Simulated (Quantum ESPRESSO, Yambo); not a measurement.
## SnSeS (1T monolayer (Janus)): changed settings of a GW run in Yambo

A base run on SnSeS (1T monolayer (Janus)), then changed inputs.

Program: Yambo 5.3.0. Level of theory: PBE and many-body steps on it, plane waves. Results are calculated unless marked as measured.

### Step 1. Starting point

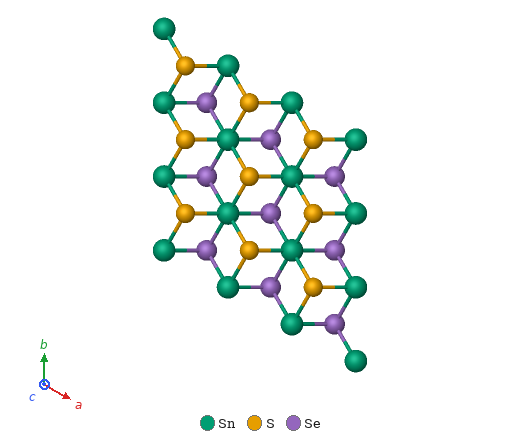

Start, viewed from above; tin teal, sulfur orange, selenium purple. 3×3×1 cells are drawn. Some periodic images of atoms are drawn too.

The cell holds 3 atoms: 1 Sn, 1 S and 1 Se. Cell: a = 3.789 Å, b = 3.789 Å, c = 15.000 Å, α = 90.0°, β = 90.0°, γ = 120.0°. Vacuum lies along c.

As a file:

```xyz
3
Lattice="3.7895 0.0000 0.0000 -1.8947 3.2818 0.0000 0.0000 0.0000 15.0000" Properties=species:S:1:pos:R:3
Sn    0.0000    0.0000    7.5516
S     0.0000    2.1878    9.0121
Se    1.8947    1.0939    5.9363
```

The structure was relaxed with PBE. The runs that relaxed it are not among those shown.

### Step 2. Base

This step: Yambo 5.3.0; G0W0 on PBE, plane waves, norm-conserving pseudopotentials.

G0W0 replaces the xc potential by the self-energy, built once from these orbitals. Only a window of levels is corrected, while the sums run over the empty bands that the input names.

gw2.in

```
HF_and_locXC
gw0
dyson
ppa
em1d
rim_cut
rim_w
RandQpts= 3000000
RandGvec= 100 RL
CUTGeo= "slab z"
RandGvecW= 9 RL
EXXRLvcs= 104 Ry
VXCRLvcs= 416 Ry
Chimod= "HARTREE"
% BndsRnXp
 1 | 194 |
%
NGsBlkXp= 10.5 Ry
% LongDrXp
 1 | 1 | 0 |
%
% GbndRnge
 1 | 194 |
%
DysSolver= "n"
ExtendOut
PPAPntXp= 27.21138 eV
% QPkrange
 1 | 1 | 25 | 28 |
 4 | 4 | 25 | 28 |
%
```

The run is started by

```
$ OMP_NUM_THREADS=1 mpirun -n 4 yambo -F gw2.in -J gw2 -C gw2 > gw2.log
```

Output:

```text
 Yambo, version 5.3.0

 [02] CORE Variables Setup
 =========================

  [... cell, symmetries and grids as in the set-up ...]

  [02.05] Energies & Occupations
  ==============================

  [X] === General ===
  [X] Electronic Temperature                        :  0.000000  0.000000 [eV K]
  [X] Bosonic    Temperature                        :  0.000000  0.000000 [eV K]
  [X] Finite Temperature mode                       : no
  [X] El. density                                   :  0.27876E+24 [cm-3]
  [X] Fermi Level                                   : -0.454077 [eV]

  [X] === Gaps and Widths ===
  [X] Conduction Band Min                           :  0.961698 [eV]
  [X] Valence Band Max                              :  0.000000 [eV]
  [X] Filled Bands                                  :  26
  [X] Empty Bands                                   :    27   387
  [X] Direct Gap                                    :  1.358854 [eV]
  [X] Direct Gap localized at k                     :   4
  [X] Indirect Gap                                  :  0.961698 [eV]
  [X] Indirect Gap between kpts                     :   1   4
  [X] Last valence band width                       :  0.774653 [eV]
  [X] 1st conduction band width                     :  1.298098 [eV]

 [03] Transferred momenta grid and indexing
 ==========================================

 IBZ Q-points                                      :   7
 BZ  Q-points                                      :   36

 K/Q-points units:
 rlu = crystal or reduced units; cc = cartesian coordinates; iku = interal k-units

 Q [1]          [rlu]:  0.000000  0.000000  0.000000
 Q [2]          [rlu]: -0.23073E-16  0.16667       0.0000
 Q [3]          [rlu]: -0.46145E-16  0.33333       0.0000
 Q [4]          [rlu]:  0.69218E-16 -0.50000       0.0000
 Q [5]          [rlu]:  0.166667  0.166667  0.000000
 Q [6]          [rlu]:  0.166667  0.333333  0.000000
 Q [7]          [rlu]:  0.333333  0.333333  0.000000

 [04] Coloumb potential Random Integration (RIM)
 ===============================================

 Performing RIM of v_slab

  [04.01] RIM initialization
  ==========================

  * Diagonal components only detected *

  8 x (sBL volume)        :  0.043788 [a.u.]
  sBZ random points       :  3000000
  Points outside the sBZ  :  24001124
  RL volume               :  0.197045 [a.u.]
  Integrated volume       :  0.197036 [a.u.]

  [04.02] RIM integrals
  =====================

  Gamma point sphere radius             :  0.039649 [a.u.]
  Points outside the sphere             :  2398760
  [Int_sBZ(q=0) 1/q^2]*(Vol_sBZ)^(-1/3) =:  7.501586
                                 should be <:  7.795600

  Summary of Coulomb integrals for non-metallic bands |Q|[au] RIM/Bare

  Q [1] 0.100000E-4 0.962285 * Q [2] 0.168858 1.002944
  Q [5] 0.292471 1.025942 * Q [3] 0.337716 1.024230
  Q [6] 0.446756 1.017703 * Q [4] 0.506574 1.014875
  Q [7] 0.584941 1.011225
  Non-periodic chartesian directions : none
  Optical renormalization            :  28.34589 [au]
  Polarizability dimension           : length

 [05] Coloumb potential CutOffslab
 =================================

 Cut directionsZ
 Slab Cutoff:Z
 Symmetry test passed : yes

 [WARNING] [Xp] User bands 1-194 break level degeneracy

 [06] Dipoles
 ============

  [06.01] Setup: observables and procedures
  =========================================

  [WARNING] [x,Vnl] slows the Dipoles computation. To neglect it rename the ns.kb_pp file

 [07] Dynamic Dielectric Matrix (PPA)
 ====================================

 [WR./gw2//ndb.pp]---------------------------------------------------------------
  Brillouin Zone Q/K grids (IBZ/BZ)                :    7   36    7   36
  RL vectors                                       :  26593 [WF]
  Coulomb cutoff potential                         : slab z
  Electronic Temperature                           :  0.000000 [K]
  Bosonic    Temperature                           :  0.000000 [K]
[...]
RL vectors in the sum                            :  26593
  [r,Vnl] included                                 : yes
  Field direction                                  :  0.707107E-5  0.707107E-5   0.00000
  BZ energy Double Grid                            : no
  BZ energy DbGd points                            : 0
  BZ Q point size factor                           : -1.000000
  X Optical Averaged directions                    : none

 [08] Local Exchange-Correlation + Non-Local Fock
 ================================================

 [VXC] Plane waves :  180431
 [EXS] Plane waves :  22635

 QP @ state[ 1 ] K range:  1  1
 QP @ state[ 1 ] b range:  25  28
 QP @ state[ 2 ] K range:   4   4
 QP @ state[ 2 ] b range:  25  28

 [xc] Functional : Perdew, Burke & Ernzerhof(X)+Perdew, Burke & Ernzerhof(C)
 [xc] LIBXC used to calculate xc functional
  PP Number of Atomic Species                      :  3
  NLCC RL compoments                               :  180431
  PP Number of Atomic Species                      :  3
  NLCC RL compoments                               :  180431

 [xc] E_xc :  -45.32148 [Ha]
      E_xc :  -90.64297 [Ry]

  Local XC kind (lXC) : Perdew, Burke & Ernzerhof(X)+Perdew, Burke & Ernzerhof(C)
  Non-Local XC kind (nlXC) : Hartree-Fock

  Corrections @ K [1] :  [eV]
 <25|nlXC|25> = -16.47535 -0.50592E-17 <25|lXC|25> = -14.45446  0.29910E-30
 <26|nlXC|26> = -16.47532 -0.10105E-17 <26|lXC|26> = -14.45446 -0.18882E-15
 <27|nlXC|27> = -9.590992 -0.24731E-17 <27|lXC|27> = -12.84622 -0.18882E-15
 <28|nlXC|28> = -7.241613  0.53826E-18 <28|lXC|28> = -11.27862 -0.18882E-15

  Corrections @ K [4] :  [eV]
 <25|nlXC|25> = -15.97521 -0.79337E-18 <25|lXC|25> = -13.16894  0.20062E-15
 <26|nlXC|26> = -16.20802 -0.15217E-16 <26|lXC|26> = -13.86663 -0.18882E-15
 <27|nlXC|27> = -9.381032 -0.87915E-18 <27|lXC|27> = -12.56505 -0.94408E-16
 <28|nlXC|28> = -6.750505 -0.50815E-20 <28|lXC|28> = -10.96964 -0.27142E-15

 [09] Dyson equation: Newton solver
 ==================================

  [09.01] RIM-W interpolation
  ===========================

  [WARNING] RIM-W works only for 2D semiconductors with slab cutoff
  Found compatible q grid: 2D
  q_min[ 1 ]:  0.16667      0.37624E-11   0.0000     [rlu]
   0.166667  0.083333  0.000000 [iku]
  q_min[ 2 ]:  0.23073E-16  0.16667       0.0000     [rlu]
   0.23073E-16  0.16667       0.0000     [iku]
  G-vectors :   9
  G-vectors loaded:   63
  Number of interpolated frequencies:  2

  Evaluating coefficients q = 0
  Evaluating coefficients q = 0

  [09.02] RIM-W integrals
  =======================

  8 x (sBL volume)        :  0.043788 [a.u.]
  sBZ random points       :  3000000
  Points outside the sBZ  :  24001124
  RL volume               :  0.197045 [a.u.]
  Integrated volume       :  0.197036 [a.u.]

  [09.03] RIM integrals
  =====================

  Comparison between head Wc = W - v averages: < Wc > [au] RIM-W/RIM

   < -Wc [Q = 1] > 0.316934E-1 0.354088E-4 * < -Wc [Q = 2] > 0.005296 0.005125
   < -Wc [Q = 3] > 0.101576E-2 0.997298E-3 * < -Wc [Q = 4] > 0.351835E-3 0.347969E-3
   < -Wc [Q = 5] > 0.001469 0.001439 * < -Wc [Q = 6] > 0.499101E-3 0.494213E-3
   < -Wc [Q = 7] > 0.243079E-3 0.241847E-3

  Comparison between head Wc = W - v averages: < Wc > [au] RIM-W/RIM

   < -Wc [G = 1,G`=0] > 0.316934E-1 0.354088E-4 * < -Wc [G = 2,G`=0] >-0.001830 0.000000
   < -Wc [G = 3,G`=0] >-0.001830 0.000000 * < -Wc [G = 4,G`=0] >-0.991718E-5  0.00000
   < -Wc [G = 5,G`=0] >-0.989971E-5  0.00000 * < -Wc [G = 6,G`=0] > 0.143801E-3  0.00000
   < -Wc [G = 7,G`=0] > 0.143782E-3  0.00000 * < -Wc [G = 8,G`=0] >-0.256013E-4  0.00000
   < -Wc [G = 9,G`=0] >-0.255998E-4  0.00000

 [10] G0W0 (W PPA)
 =================

 [  GW  ] Bands range     :    1  194
 [GW/PPA] G damping       :  0.100000 [eV]

 QP @ state[ 1 ] K range:  1  1
 QP @ state[ 1 ] b range:  25  28
 QP @ state[ 2 ] K range:   4   4
 QP @ state[ 2 ] b range:  25  28

  Sc/G bands                                       :    1  194
  Sc/G damping                                     :  0.100000 ev
  Sc bands terminator                              : no
  Sx RL components                                 :  22635

  QP @ state[ 1 ] K range                          :  1  1
  QP @ state[ 1 ] b range                          :  25  28
  QP @ state[ 2 ] K range                          :   4   4
  QP @ state[ 2 ] b range                          :  25  28
  GF energies kind                                 : Perdew, Burke & Ernzerhof(X)+Perdew, Burke & Ernzerhof(C)
  GF WF`s kind                                     : Perdew, Burke & Ernzerhof(X)+Perdew, Burke & Ernzerhof(C)
  Xs energies kind                                 : Perdew, Burke & Ernzerhof(X)+Perdew, Burke & Ernzerhof(C)
  Xs WF`s kind                                     : Perdew, Burke & Ernzerhof(X)+Perdew, Burke & Ernzerhof(C)

 [14] Game Over & Game summary
```

Run time: 19 min. Hardware: 4 MPI ranks of Arm Neoverse V1, shared host; peak memory 4.1 GiB; 75 min of CPU time.

This step gave:

| Quantity | Value |
| --- | --- |
| G0W0 gap on the points computed | 2.155 eV |
| starting gap on the mesh | 0.9617 eV |
| k of the valence top | 0, 0, 0 |
| k of the conduction bottom | 0, -0.5, 0 |
| least direct G0W0 gap on the computed points | 2.655 eV |
| Z at the valence top | 0.7578 |
| Z at the conduction bottom | 0.7705 |

The gap on the mesh goes from 0.96 eV to 2.16 eV, a correction of +1.19 eV.

### Step 3. More G vectors in the random integration

gw7.in, as its differences from gw2.in of step 2:

```diff
@@ -8,3 +8,3 @@
 RandQpts= 3000000
-RandGvec= 100 RL
+RandGvec= 200 RL
 CUTGeo= "slab z"
```

The run is started by

```
$ OMP_NUM_THREADS=1 mpirun -n 4 yambo -F gw7.in -J gw7,gw2_W -C gw7 > gw7.log
```

Output:

```text
 Yambo, version 5.3.0

 [02] CORE Variables Setup
 =========================

  [... cell, symmetries and grids as in the set-up ...]

  [02.05] Energies & Occupations
  ==============================

  [X] === General ===
  [X] Electronic Temperature                        :  0.000000  0.000000 [eV K]
  [X] Bosonic    Temperature                        :  0.000000  0.000000 [eV K]
  [X] Finite Temperature mode                       : no
  [X] El. density                                   :  0.27876E+24 [cm-3]
  [X] Fermi Level                                   : -0.454077 [eV]

  [X] === Gaps and Widths ===
  [X] Conduction Band Min                           :  0.961698 [eV]
  [X] Valence Band Max                              :  0.000000 [eV]
  [X] Filled Bands                                  :  26
  [X] Empty Bands                                   :    27   387
  [X] Direct Gap                                    :  1.358854 [eV]
  [X] Direct Gap localized at k                     :   4
  [X] Indirect Gap                                  :  0.961698 [eV]
  [X] Indirect Gap between kpts                     :   1   4
  [X] Last valence band width                       :  0.774653 [eV]
  [X] 1st conduction band width                     :  1.298098 [eV]

 [03] Transferred momenta grid and indexing
 ==========================================

 IBZ Q-points                                      :   7
 BZ  Q-points                                      :   36

 K/Q-points units:
 rlu = crystal or reduced units; cc = cartesian coordinates; iku = interal k-units

 Q [1]          [rlu]:  0.000000  0.000000  0.000000
 Q [2]          [rlu]: -0.23073E-16  0.16667       0.0000
 Q [3]          [rlu]: -0.46145E-16  0.33333       0.0000
[...]
8 x (sBL volume)        :  0.043788 [a.u.]
  sBZ random points       :  3000000
  Points outside the sBZ  :  24001124
  RL volume               :  0.197045 [a.u.]
  Integrated volume       :  0.197036 [a.u.]

  [04.02] RIM integrals
  =====================

  Gamma point sphere radius             :  0.039649 [a.u.]
  Points outside the sphere             :  2398760
  [Int_sBZ(q=0) 1/q^2]*(Vol_sBZ)^(-1/3) =:  7.501586
                                 should be <:  7.795600

  Summary of Coulomb integrals for non-metallic bands |Q|[au] RIM/Bare

  Q [1] 0.100000E-4 0.962285 * Q [2] 0.168858 1.002944
  Q [5] 0.292471 1.025942 * Q [3] 0.337716 1.024230
  Q [6] 0.446756 1.017703 * Q [4] 0.506574 1.014875
  Q [7] 0.584941 1.011225
  Non-periodic chartesian directions : none
  Optical renormalization            :  28.34589 [au]
  Polarizability dimension           : length

 [05] Coloumb potential CutOff slab z
 ====================================

 [WARNING] [Xp] User bands 1-194 break level degeneracy

 [06] Dipoles
 ============

  [06.01] Setup: observables and procedures
  =========================================

 [07] Dynamic Dielectric Matrix (PPA)
 ====================================

  Sc/G bands                                       :    1  194
  Sc/G damping                                     :  0.100000 ev
  Sc bands terminator                              : no
  Sx RL components                                 :  22635

  QP @ state[ 1 ] K range                          :  1  1
  QP @ state[ 1 ] b range                          :  25  28
  QP @ state[ 2 ] K range                          :   4   4
  QP @ state[ 2 ] b range                          :  25  28
  GF energies kind                                 : Perdew, Burke & Ernzerhof(X)+Perdew, Burke & Ernzerhof(C)
  GF WF`s kind                                     : Perdew, Burke & Ernzerhof(X)+Perdew, Burke & Ernzerhof(C)
  Xs energies kind                                 : Perdew, Burke & Ernzerhof(X)+Perdew, Burke & Ernzerhof(C)
  Xs WF`s kind                                     : Perdew, Burke & Ernzerhof(X)+Perdew, Burke & Ernzerhof(C)

 [14] Game Over & Game summary
```

The job ended after 5 min (4 MPI ranks; peak memory 4.1 GiB; 20 min of CPU time).

Numbers from this step:

| Item | Value |
| --- | --- |
| G0W0 gap on the points computed | 2.155 eV |
| starting gap on the mesh | 0.9617 eV |
| k of the valence top | 0, 0, 0 |
| k of the conduction bottom | 0, -0.5, 0 |
| least direct G0W0 gap on the computed points | 2.656 eV |
| Z at the valence top | 0.7578 |
| Z at the conduction bottom | 0.7705 |

Against G0W0 in Yambo (6×6×1 mesh, 194 bands, screening to 142.9 eV, Godby-Needs plasmon pole), the gap moves by +0.0002 eV.

### Step 4. The runs together

Times are wall times on 4 MPI ranks of Arm Neoverse V1, shared host, good to a factor of about two.

| run | mesh | bands | screening cutoff (eV) | DFT gap (eV) | gap on the mesh (eV) | direct (eV) | time |
| --- | --- | --- | --- | --- | --- | --- | --- |
| base | 6×6×1 | 194 | 142.9 | 0.962 | 2.155 | 2.655 | 19 min |
| more G vectors in the random integration | 6×6×1 | 194 | 142.9 | 0.962 | 2.155 | 2.656 | 5 min |

### Step 5. What came out

```
base                                     : 2.155 eV
more G vectors in the random integration : 2.155 eV
known limits                             : not at the basis limit; no spin-orbit coupling
```

More G vectors in the random integration: no change against base (keys changed: RandGvec). Bands and cutoff are finite, so the gap is not at the basis limit. The miss can reach some tenths of an eV and take either sign; the mesh is an error of its own. In the G0W0 runs levels were corrected at 2 k points alone, so a gap called «on the mesh» is the least over those, and an edge elsewhere would be missed. The many-body steps are scalar-relativistic: spin-orbit coupling is not in them.

[Paths, hosts, dates, memory and timing lines, banners, echoed tables and standing remarks are left out of the program output.]

[Logs are printed without paths, hosts, clocks, repeated set-up lines and the standing remarks that a program may print on its own settings, such as how far it seeks lower states.]

[Runs of the session that timed out or met a known fault of the program may be left out.]

[Hosts, paths, dates, database ids (printed as entryN), source tags and the programs' standing remarks are cut or masked in the printed files.]

[This study's Quantum ESPRESSO runs used version 7.5.]
